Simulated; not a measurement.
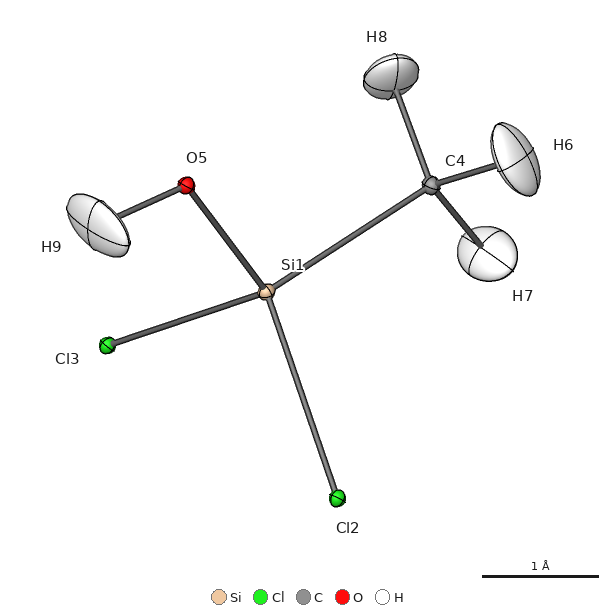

Displacement ellipsoids at the 50 % level, from the internal vibrations of the free molecule (harmonic, no overall translation or rotation; no half-axis is drawn under 0.075 Å). Vibrations computed with RKS PBE0-D4/def2-TZVP. Temperature: 0 K (zero-point motion alone).

Question: Which atom moves most?

Answer: H9, with U_eq = 0.0354 Å².

Question: Does H9 move more along its bond or across it?

Answer: Across it: the root-mean-square amplitude is 0.076 Å along the bond and up to 0.276 Å across, since bending and torsion are softer than stretching.

List U_eq and the three principal root-mean-square amplitudes for each kind of atom.

```json
{"atom": "Si1", "U_eq (Å²)": "0.00098", "rms amplitudes (Å)": "0.030, 0.031, 0.032"}
{"atom": "Cl2, Cl3", "U_eq (Å²)": "0.00083", "rms amplitudes (Å)": "0.024, 0.027, 0.034"}
{"atom": "C4", "U_eq (Å²)": "0.0026", "rms amplitudes (Å)": "0.042, 0.052, 0.059"}
{"atom": "O5", "U_eq (Å²)": "0.0022", "rms amplitudes (Å)": "0.039, 0.047, 0.053"}
{"atom": "H6, H8", "U_eq (Å²)": "0.0269", "rms amplitudes (Å)": "0.088, 0.154, 0.222"}
{"atom": "H7", "U_eq (Å²)": "0.0274", "rms amplitudes (Å)": "0.082, 0.154, 0.227"}
{"atom": "H9", "U_eq (Å²)": "0.0354", "rms amplitudes (Å)": "0.075, 0.156, 0.276"}
```

Cost: the PBE0-D4/def2-TZVP vibrational analysis behind this (9 atoms in its input) took 98 s (wall time) on one NVIDIA H100 GPU, with 4 threads of AMD EPYC 7R13. The command was `dft run in.yaml --threads 4 --pin off --events-out ev --progress --plain --max-ram 66560MiB --backend cuda --devices 0, --max-vram 37GiB`. The host and GPU were shared, so the time is rough. The program was a development build.
